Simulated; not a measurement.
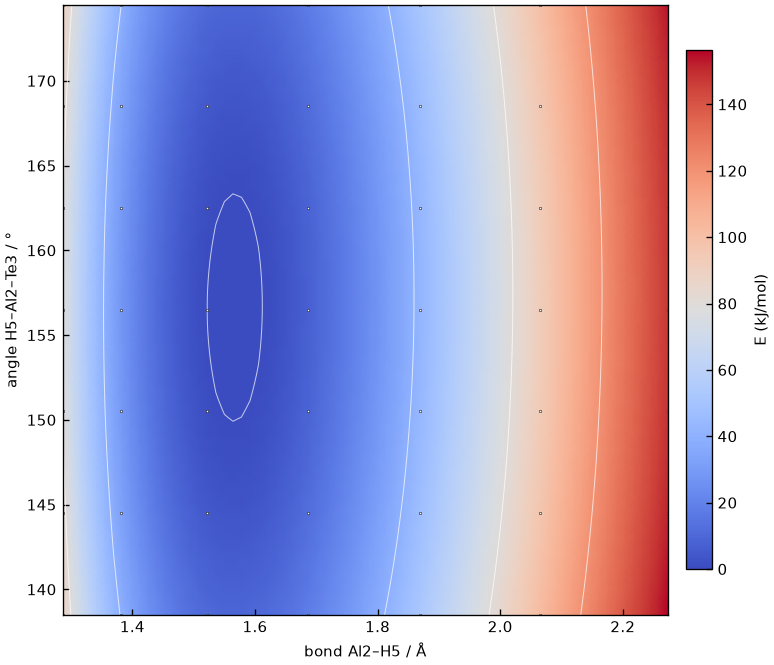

Energy landscape of AlH₂NTe, SMILES [NH]1[AlH][Te]1. Two internal coordinates are moved rigidly from the geometry relaxed at PBE0-D4/def2-TZVP, all others fixed. The first coordinate is: bond Al2–H5; the second: angle H5–Al2–Te3. The grid has 7 × 7 points. Points are written as (first, second). All energies are given in kJ/mol relative to the lowest grid point. Level of theory: RHF-CCSD(T), frozen core with filled d shells/def2-TZVPP.

The picture shows a smooth colour map with a few white contour lines, dots at the grid points. Between grid points the surface is interpolated. 

> Describe this landscape.

The lowest grid point is at (1.522 Å, 156.5°). It is the only kind of minimum in the scanned range. The highest grid point, (2.273 Å, 138.5°), lies 156 kJ/mol above the lowest.

The values on the grid:

| angle H5–Al2–Te3 ↓, bond Al2–H5 → | 1.286 | 1.382 | 1.522 | 1.687 | 1.869 | 2.065 | 2.273 |
| --- | --- | --- | --- | --- | --- | --- | --- |
| 174.5 | 91 | 40 | 11 | 18 | 51 | 100 | 154 |
| 168.5 | 84 | 34 | 5 | 12 | 46 | 95 | 150 |
| 162.5 | 80 | 30 | 1 | 9 | 43 | 93 | 148 |
| 156.5 | 79 | 28 | 0 | 8 | 42 | 92 | 147 |
| 150.5 | 80 | 30 | 1 | 9 | 44 | 93 | 149 |
| 144.5 | 84 | 33 | 5 | 12 | 47 | 97 | 152 |
| 138.5 | 90 | 39 | 11 | 18 | 53 | 102 | 156 |

Timing: 48 timed runs behind this (inputs of 5 atoms) needed 13 to 16 s of wall time each (median 14 s), on 2 threads (processor not recorded). The program was a development build.
